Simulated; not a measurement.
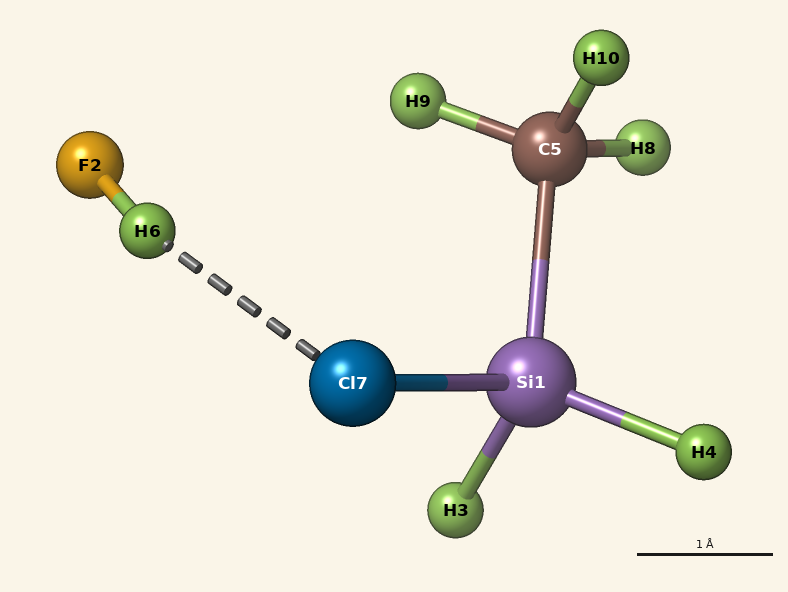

Broken lines mark hydrogen bonds. The computed structure is the end point of a PBE0-D4/def2-TZVP optimisation.

Give donor, acceptor, H···A distance and D–H···A angle of each hydrogen bond.

```
    D–H···A  D–H (Å)  H···A (Å)  angle (°)            kind
F2–H6···Cl7     0.93       2.21        162  intermolecular
```

Time and hardware: the PBE0-D4/def2-TZVP run behind this (10 atoms in its input) needed 1.7 min on 4 threads of Intel Xeon at 2.5 GHz. The host was shared, and the program was a development build.
